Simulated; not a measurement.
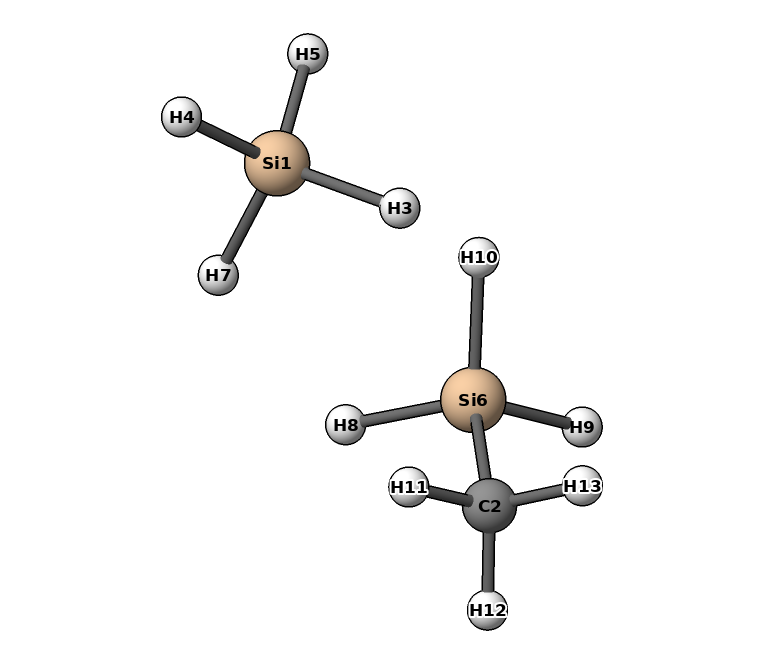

The questions are on Mulliken charges. Computed geometry: PBE0-D4/def2-TZVP optimisation. Method: RKS PBE0-D4/def2-TZVP.

Q: Which atom carries the highest charge (most positive or least negative)?

A: Si6, H11, H12, H13 (0.14 e).

Q: And the lowest?

A: C2 (−0.49 e).

Give the Mulliken charges atom by atom.

```json
{"atom": "Si1", "value (e)": "0.05"}
{"atom": "C2", "value (e)": "−0.49"}
{"atom": "H3", "value (e)": "−0.01"}
{"atom": "H4", "value (e)": "−0.02"}
{"atom": "H5", "value (e)": "−0.01"}
{"atom": "Si6", "value (e)": "0.14"}
{"atom": "H7", "value (e)": "−0.01"}
{"atom": "H8", "value (e)": "−0.02"}
{"atom": "H9", "value (e)": "−0.03"}
{"atom": "H10", "value (e)": "−0.02"}
{"atom": "H11", "value (e)": "0.14"}
{"atom": "H12", "value (e)": "0.14"}
{"atom": "H13", "value (e)": "0.14"}
```

Mulliken values depend strongly on the basis set and can even reverse the polarity of a bond.

A run of the PBE0-D4/def2-TZVP calculation behind this (13 atoms in its input) took 51 s of wall time on 4 threads of Arm Neoverse V1. Launch command: `dft run in.yaml --threads 4 --pin off --events-out ev --progress --plain --max-ram 9574MiB`. The host was shared, so the time is rough. The program was a development build.
